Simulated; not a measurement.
# Run report: WH2Cl4O, geometry relaxation

- system: WH2Cl4O
- method: RKS PBE/def2-SVP

The input holds or restrains some coordinates. It belongs to a series of runs on one base structure; here: pulled along the bonds that form and break, towards end A.

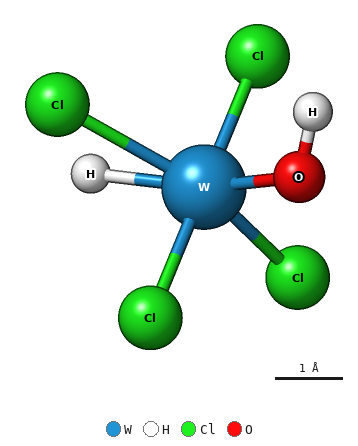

The input geometry (ball-and-stick view, seen at a tilt). Sticks mark near contacts.

Input
```yaml
crystal:
  periodic: [false, false, false]
  atoms:
    - { symbol: W, position_ang: [0.0, 0.0, 0.0] }
    - { symbol: H, position_ang: [0.6057, 0.0, 1.8219] }
    - { symbol: Cl, position_ang: [2.3356, 0.0, 1.1194] }
    - { symbol: Cl, position_ang: [0.0, 2.39, 0.0] }
    - { symbol: Cl, position_ang: [-2.39, 0.0, 0.0] }
    - { symbol: Cl, position_ang: [0.0, -2.39, 0.0] }
    - { symbol: O, position_ang: [0.0, 0.0, -1.94] }
    - { symbol: H, position_ang: [0.5278, 0.7924, -2.2771] }
basis:
  gaussian: { orbitals: def2-SVP }
hamiltonian:
  xc: pbe
relax:
  f_tol: 0.15
  max_steps: 25
  restrain:
    - { distance: [1, 2], at: 2.57, k: 30.0 }
    - { distance: [0, 1], at: 1.72, k: 30.0 }
    - { distance: [0, 2], at: 2.39, k: 30.0 }
```

Machine: 4 threads of Arm Neoverse V2, 24 GiB of memory available, shared host.

Launch command:
```bash
dft run input.yaml --threads 4 --pin off --max-ram 5120MiB --backend cpu --events-out ev --progress --plain --runs-dir out
```

Log
```
The last accepted step is kept in [file] (removed where the run ends without a failure and the disk answers)
Engine: dft, aarch64-unknown-linux-gnu
Functional definition: PBE
  parameter kappa = 0.804
  parameter beta = 0.06672455060314922
  exchange = pbe_x(kappa = kappa, mu = beta*pi^2/3)
  correlation = pbe_c(beta = beta)
1346 factors; their error is unknown
mean field evaluation 1: about -53948.9863 eV, gradient 6.9e1 eV
mean field evaluation 2: about -53677.1080 eV, gradient 2.9e2 eV
mean field evaluation 4: about -53955.8412 eV, gradient 3.5e1 eV
mean field evaluation 8: about -53959.2352 eV, gradient 1.2e1 eV
mean field evaluation 16: about -53959.8548 eV, gradient 1.5e0 eV
mean field evaluation 32: about -53954.6725 eV, gradient 3.0e1 eV
mean field evaluation 64: about -53959.5758 eV, gradient 1.4e0 eV
mean field -53959.78416329 eV, -1982.9854927455 hartree, gradient 6.2e-6 eV, S^2 0.000000; 6 other end points of the search recorded, 0 dependent functions left out
the calculation of the forces begins
reference -53959.78423272 eV, -1982.9854952972 hartree; 46, 46 occupied and 82, 82 virtual orbitals, 1346 factors
relax step   1: F+E_penalty+E_count = -53959.78416329 eV  Δ(F+E_penalty+E_count) = +0.000e0 eV  max|allowed force component| = 3.029e0 eV/Å  E_restraint = 8.61069463 eV  max|allowed force component, restraints' pulls added| = 2.292e1 eV/Å  Δτ_max = 0.0000 Å  (309 SCF iters, accepted)
  distance H 1 - Cl 2 = 1.8671 Å
  distance W 0 - H 1 = 1.9199 Å
  distance W 0 - Cl 2 = 2.5900 Å
these checks for a lower state are left out or cut short: starts, cluster_reference, orbital_swaps, neighbouring_geometries, increment
1346 factors; their error is unknown
mean field -53960.59367573 eV, -1983.0152417789 hartree, gradient 3.7e-5 eV, S^2 0.000000; 0 other end points of the search recorded, 0 dependent functions left out
[... from here on the field's lines of each further geometry are left out, up to the last ...]
relax step   2: F+E_penalty+E_count = -53960.59367573 eV  Δ(F+E_penalty+E_count) = -8.095e-1 eV  max|allowed force component| = 1.808e0 eV/Å  E_restraint = 2.78739049 eV  max|allowed force component, restraints' pulls added| = 1.260e1 eV/Å  Δτ_max = 0.1949 Å  (57 SCF iters, accepted)
relax step   3: F+E_penalty+E_count = -53961.25100012 eV  Δ(F+E_penalty+E_count) = -6.573e-1 eV  max|allowed force component| = 1.456e0 eV/Å  E_restraint = 0.33372919 eV  max|allowed force component, restraints' pulls added| = 4.213e0 eV/Å  Δτ_max = 0.1947 Å  (49 SCF iters, accepted)
relax step   4: F+E_penalty+E_count = -53962.01787374 eV  Δ(F+E_penalty+E_count) = -7.669e-1 eV  max|allowed force component| = 9.834e-1 eV/Å  E_restraint = 0.02987358 eV  max|allowed force component, restraints' pulls added| = 1.282e0 eV/Å  Δτ_max = 0.1917 Å  (40 SCF iters, accepted)
relax step   5: F+E_penalty+E_count = -53962.37569785 eV  Δ(F+E_penalty+E_count) = -3.578e-1 eV  max|allowed force component| = 7.527e-1 eV/Å  E_restraint = 0.02398023 eV  max|allowed force component, restraints' pulls added| = 1.336e0 eV/Å  Δτ_max = 0.1947 Å  (41 SCF iters, accepted)
relax step   6: F+E_penalty+E_count = -53962.49424665 eV  Δ(F+E_penalty+E_count) = -1.185e-1 eV  max|allowed force component| = 7.870e-1 eV/Å  E_restraint = 0.01072242 eV  max|allowed force component, restraints' pulls added| = 6.330e-1 eV/Å  Δτ_max = 0.1300 Å  (40 SCF iters, accepted)
relax step   7: F+E_penalty+E_count = -53962.53285120 eV  Δ(F+E_penalty+E_count) = -3.860e-2 eV  max|allowed force component| = 7.705e-1 eV/Å  E_restraint = 0.01151957 eV  max|allowed force component, restraints' pulls added| = 4.121e-1 eV/Å  Δτ_max = 0.0713 Å  (35 SCF iters, accepted)
relax step   8: F+E_penalty+E_count = -53962.59226975 eV  Δ(F+E_penalty+E_count) = -5.942e-2 eV  max|allowed force component| = 9.267e-1 eV/Å  E_restraint = 0.01270341 eV  max|allowed force component, restraints' pulls added| = 5.021e-1 eV/Å  Δτ_max = 0.1697 Å  (40 SCF iters, accepted)
relax step   9: F+E_penalty+E_count = -53962.62026612 eV  Δ(F+E_penalty+E_count) = -2.800e-2 eV  max|allowed force component| = 7.789e-1 eV/Å  E_restraint = 0.01558459 eV  max|allowed force component, restraints' pulls added| = 5.693e-1 eV/Å  Δτ_max = 0.1157 Å  (42 SCF iters, accepted)
relax step  10: F+E_penalty+E_count = -53962.62723193 eV  Δ(F+E_penalty+E_count) = -6.966e-3 eV  max|allowed force component| = 7.605e-1 eV/Å  E_restraint = 0.01448940 eV  max|allowed force component, restraints' pulls added| = 1.746e-1 eV/Å  Δτ_max = 0.0330 Å  (35 SCF iters, accepted)
relax step  11: F+E_penalty+E_count = -53962.62681283 eV  Δ(F+E_penalty+E_count) = +4.191e-4 eV  max|allowed force component| = 7.555e-1 eV/Å  E_restraint = 0.01374599 eV  max|allowed force component, restraints' pulls added| = 2.315e-1 eV/Å  Δτ_max = 0.0385 Å  (34 SCF iters, accepted)
the calculation of the forces begins
reference -53962.62977641 eV, -1983.0900670990 hartree; 46, 46 occupied and 82, 82 virtual orbitals, 1346 factors
relax step  12: F+E_penalty+E_count = -53962.62970750 eV  Δ(F+E_penalty+E_count) = -2.895e-3 eV  max|allowed force component| = 7.775e-1 eV/Å  E_restraint = 0.01405795 eV  max|allowed force component, restraints' pulls added| = 2.388e-2 eV/Å  Δτ_max = 0.0276 Å  (35 SCF iters, accepted)
  distance H 1 - Cl 2 = 2.5717 Å
  distance W 0 - H 1 = 1.7084 Å
  distance W 0 - Cl 2 = 2.3617 Å
1346 factors; their error is unknown
mean field evaluation 192: about -53962.6297 eV, gradient 1.0e-4 eV
```

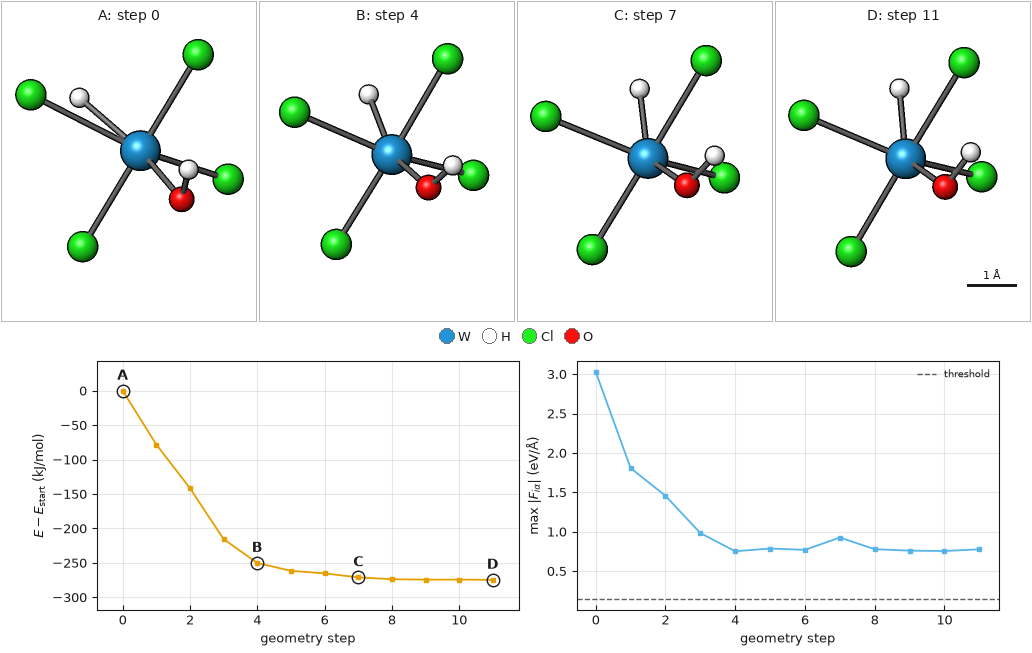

Frames of the restrained relaxation (ball-and-stick view, seen at a tilt) above the curves, on which the letters mark them (the first geometry is step 0 here and step 1 in the log).

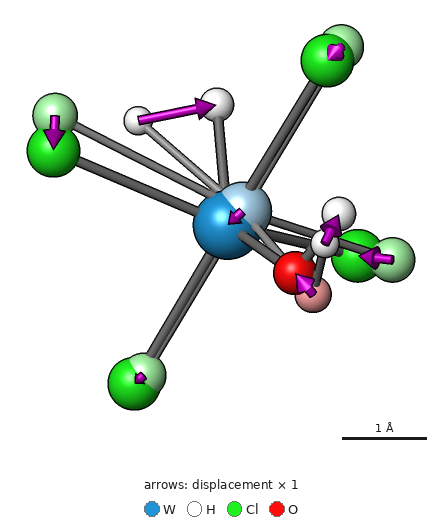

Start (faint) and end (solid) with the displacements as pink arrows, at true length (ball-and-stick view, seen at a tilt). The two geometries are laid on each other by the best rigid fit. The energy falls by 274.6 kJ/mol in 11 geometry steps. The largest force component goes from 3 to 0.78 eV/Å. H2 moves most after the best rigid fit: 0.96 Å. By element the largest moves are H 0.96 Å, Cl 0.46 Å, O 0.36 Å, W 0.24 Å. Among the contacts that change: W1–Cl3 2.590 → 2.362 Å, W1–H2 1.920 → 1.708 Å, W1–Cl5 2.390 → 2.288 Å, W1–Cl6 2.390 → 2.309 Å. Among the angles that change: H2–W1–Cl3 46.0° → 76.5°, H2–W1–Cl6 90.0° → 119.9°, H2–W1–Cl5 108.4° → 78.8°. (Atoms are counted from 1 in the order of the input.)

```
mean field -53962.62970750 eV, -1983.0900645666 hartree, gradient 2.6e-5 eV, S^2 0.000000; 1 other end points of the search recorded, 0 dependent functions left out
the calculation of the forces begins
reference -53962.62977641 eV, -1983.0900670990 hartree; 46, 46 occupied and 82, 82 virtual orbitals, 1346 factors
Total energy: -53962.62977641 eV, -1983.0900670990 hartree
Atom 0 at     0.088583    -0.229613     0.004627 Å, force     0.777458     0.160836     0.629175 eV/Å
Atom 1 at    -0.029434     0.630956     1.475756 Å, force    -0.011274    -0.168179    -0.310500 eV/Å
Atom 2 at     2.283683    -0.316851     0.871578 Å, force    -0.759993     0.004154    -0.313245 eV/Å
Atom 3 at     0.177275     2.230042    -0.153595 Å, force    -0.010353     0.012362     0.003462 eV/Å
Atom 4 at    -2.173061    -0.250528     0.352583 Å, force    -0.002625     0.006424     0.006631 eV/Å
Atom 5 at     0.077086    -2.538135     0.016710 Å, force     0.012280    -0.003323    -0.010626 eV/Å
Atom 6 at     0.300933     0.146252    -1.815682 Å, force    -0.017174     0.003009     0.004521 eV/Å
Atom 7 at     0.354034     1.120278    -2.027777 Å, force     0.011681    -0.015283    -0.009418 eV/Å
Dipole moment:    -0.076675    -0.049325    -0.164477 e Å
```

Trajectory as extended XYZ (Å, eV, eV/Å), 12 frames, from step=1 to step=12
```
8
Properties=species:S:1:pos:R:3:forces:R:3 step=1 energy=-53959.78416
W     0.0000    0.0000    0.0000   -2.2460  -3.0295   1.6320
H     0.6057    0.0000    1.8219   -1.4926   0.9567  -0.9712
Cl    2.3356    0.0000    1.1194    0.2726  -0.1612  -1.4600
Cl    0.0000    2.3900    0.0000    0.1572  -0.9337  -0.0352
Cl   -2.3900    0.0000    0.0000    1.4056   0.0684   0.6084
Cl    0.0000   -2.3900    0.0000    0.0821   1.4867   0.3466
O     0.0000    0.0000   -1.9400    2.5449   2.4333   0.3550
H     0.5278    0.7924   -2.2771   -0.7237  -0.8207  -0.4756
8
Properties=species:S:1:pos:R:3:forces:R:3 step=2 energy=-53960.59368
W     0.0408   -0.0358    0.0698   -0.7658  -1.4571   0.5043
H     0.4122    0.0155    1.8395   -1.3749   0.7701  -0.6435
Cl    2.4276   -0.0029    0.9972   -1.0567  -0.1626  -1.6042
Cl    0.0032    2.3717    0.0006    0.2142  -1.1685   0.2025
Cl   -2.3642    0.0007    0.0110    1.5093  -0.1189   0.7412
Cl    0.0019   -2.3735    0.0067    0.0915   1.0917   0.3468
O     0.0310    0.0218   -1.9128    1.8083   1.3957   0.9115
H     0.5264    0.7948   -2.2878   -0.4260  -0.3503  -0.4586
8
Properties=species:S:1:pos:R:3:forces:R:3 step=3 energy=-53961.25100
W     0.0993   -0.0487    0.1132   -0.5874  -0.8402  -0.8146
H     0.2216    0.0410    1.8701   -0.7234   0.6651  -0.2378
Cl    2.4446   -0.0178    0.8529   -1.4563  -0.1244  -1.0045
Cl    0.0130    2.3325    0.0141    0.2785  -0.7856   0.3188
Cl   -2.3066   -0.0096    0.0408    1.3175  -0.1338   0.7204
Cl    0.0074   -2.3442    0.0194    0.1587   0.4811   0.3556
O     0.0772    0.0400   -1.8803    1.2233   0.6221   1.1602
H     0.5226    0.7992   -2.3061   -0.2108   0.1156  -0.4981
8
Properties=species:S:1:pos:R:3:forces:R:3 step=4 energy=-53962.01787
W     0.0784   -0.0939    0.0901    0.0863  -0.5293  -0.7260
H     0.0707    0.1524    1.8304   -0.2863   0.5238  -0.3841
Cl    2.3641   -0.0526    0.7282   -0.7072  -0.2236  -0.4036
Cl    0.0549    2.2582    0.0674    0.1083   0.0113   0.0930
Cl   -2.2339   -0.0376    0.1442    0.2393  -0.1691   0.3998
Cl    0.0286   -2.3579    0.0671    0.0650  -0.3167   0.2876
O     0.2087    0.0579   -1.8600    0.7387   0.9834   0.8075
H     0.5077    0.8659   -2.3431   -0.2440  -0.2799  -0.0743
8
Properties=species:S:1:pos:R:3:forces:R:3 step=5 energy=-53962.37570
W     0.0529   -0.1477    0.0549    0.7527  -0.0575  -0.3243
H     0.0126    0.3113    1.7342   -0.0979   0.1632  -0.4795
Cl    2.3318   -0.1457    0.6773   -0.5628  -0.1986  -0.1474
Cl    0.0674    2.2195    0.0750    0.0084   0.2806  -0.0538
Cl   -2.2310   -0.1044    0.2231   -0.0589  -0.1733   0.1640
Cl    0.0376   -2.4232    0.1272   -0.0248  -0.3017   0.1785
O     0.3155    0.1290   -1.8227    0.0453   0.5623   0.3316
H     0.4924    0.9536   -2.3446   -0.0621  -0.2750   0.3309
8
Properties=species:S:1:pos:R:3:forces:R:3 step=6 energy=-53962.49425
W     0.0630   -0.1727    0.0114    0.6930  -0.1097   0.7870
H    -0.0089    0.3945    1.6366   -0.0319   0.1507  -0.4166
Cl    2.3141   -0.2382    0.7288   -0.6528  -0.0598  -0.2400
Cl    0.0759    2.2312   -0.0089   -0.0056   0.1446   0.0964
Cl   -2.2131   -0.1837    0.3077    0.0093  -0.0442  -0.0234
Cl    0.0287   -2.4706    0.1533    0.0112  -0.0433   0.0054
O     0.3368    0.1985   -1.7967    0.0204   0.0149  -0.6330
H     0.4825    1.0335   -2.3081   -0.0437  -0.0531   0.4241
8
Properties=species:S:1:pos:R:3:forces:R:3 step=7 energy=-53962.53285
W     0.0661   -0.1892    0.0143    0.7705   0.3073   0.3257
H    -0.0077    0.4575    1.6030   -0.0442   0.0038  -0.4026
Cl    2.3081   -0.2691    0.7548   -0.6770  -0.0206  -0.2565
Cl    0.0853    2.2390   -0.0219    0.0145  -0.0195   0.0430
Cl   -2.2056   -0.2107    0.3176   -0.0029  -0.0176   0.0008
Cl    0.0366   -2.4901    0.1384    0.0087  -0.0393  -0.0128
O     0.3221    0.2007   -1.8081   -0.0177  -0.4121  -0.0113
H     0.4742    1.0542   -2.2739   -0.0519   0.1979   0.3138
8
Properties=species:S:1:pos:R:3:forces:R:3 step=8 energy=-53962.59227
W     0.0862   -0.2217    0.0055    0.9267   0.4811   0.5093
H    -0.0183    0.5958    1.5085   -0.0401  -0.2759  -0.3748
Cl    2.2985   -0.3314    0.8357   -0.7955   0.0553  -0.3140
Cl    0.1412    2.2442   -0.0739    0.0067  -0.1507  -0.1144
Cl   -2.1794   -0.2566    0.3249   -0.0254   0.0447  -0.0028
Cl    0.0549   -2.5332    0.0927    0.0271   0.0409  -0.0585
O     0.3258    0.1790   -1.8140   -0.1149   0.0206  -0.0358
H     0.3702    1.1164   -2.1551    0.0154  -0.2160   0.3910
8
Properties=species:S:1:pos:R:3:forces:R:3 step=9 energy=-53962.62027
W     0.0895   -0.2355    0.0073    0.7655   0.2358   0.2650
H    -0.0168    0.6368    1.4648   -0.0584  -0.2092  -0.2079
Cl    2.2894   -0.3164    0.8678   -0.7789  -0.0116  -0.3303
Cl    0.1712    2.2269   -0.1302    0.0096  -0.0028  -0.0767
Cl   -2.1761   -0.2577    0.3353    0.0283   0.0260   0.0411
Cl    0.0698   -2.5481    0.0422    0.0366   0.0628  -0.0162
O     0.2903    0.1501   -1.8216    0.0726   0.4683   0.1346
H     0.3619    1.1362   -2.0414   -0.0752  -0.5693   0.1904
8
Properties=species:S:1:pos:R:3:forces:R:3 step=10 energy=-53962.62723
W     0.0882   -0.2361   -0.0001    0.7605   0.2599   0.6393
H    -0.0324    0.6353    1.4650    0.0108  -0.2006  -0.3126
Cl    2.2810   -0.3328    0.8719   -0.7492   0.0630  -0.3211
Cl    0.1723    2.2306   -0.1630    0.0144   0.0022   0.0556
Cl   -2.1723   -0.2451    0.3543    0.0059  -0.0386  -0.0074
Cl    0.0898   -2.5465    0.0294   -0.0490   0.0317  -0.0361
O     0.2961    0.1543   -1.8171    0.0184  -0.0555  -0.0191
H     0.3563    1.1329   -2.0161   -0.0119  -0.0621   0.0014
8
Properties=species:S:1:pos:R:3:forces:R:3 step=11 energy=-53962.62681
W     0.0881   -0.2200    0.0052    0.7551  -0.0988   0.6998
H    -0.0288    0.6103    1.4941   -0.0136  -0.0798  -0.3324
Cl    2.2876   -0.3094    0.8614   -0.7555   0.0038  -0.3058
Cl    0.1725    2.2294   -0.1481   -0.0028   0.0422  -0.0189
Cl   -2.1754   -0.2423    0.3433   -0.0005   0.0034   0.0145
Cl    0.0755   -2.5292    0.0225    0.0106   0.0076  -0.0073
O     0.3016    0.1413   -1.8176   -0.0059   0.1247  -0.0034
H     0.3580    1.1124   -2.0367    0.0124  -0.0032  -0.0464
8
Properties=species:S:1:pos:R:3:forces:R:3 step=12 energy=-53962.62971
W     0.0886   -0.2296    0.0046    0.7775   0.1608   0.6292
H    -0.0294    0.6310    1.4758   -0.0113  -0.1682  -0.3105
Cl    2.2837   -0.3169    0.8716   -0.7600   0.0042  -0.3132
Cl    0.1773    2.2300   -0.1536   -0.0104   0.0124   0.0035
Cl   -2.1731   -0.2505    0.3526   -0.0026   0.0064   0.0066
Cl    0.0771   -2.5381    0.0167    0.0123  -0.0033  -0.0106
O     0.3009    0.1463   -1.8157   -0.0172   0.0030   0.0045
H     0.3540    1.1203   -2.0278    0.0117  -0.0153  -0.0094
```

Summary

```csv
quantity,value
outcome,converged under the restraints of the input
total energy,−53962.6298 eV
mean-field energy,−53962.6298 eV
"largest force (length of the vector) at the end, held atoms and coordinates included",1.013 eV/Å
wall time,31 s (CPU time 2 min)
peak memory,0.21 GiB
```
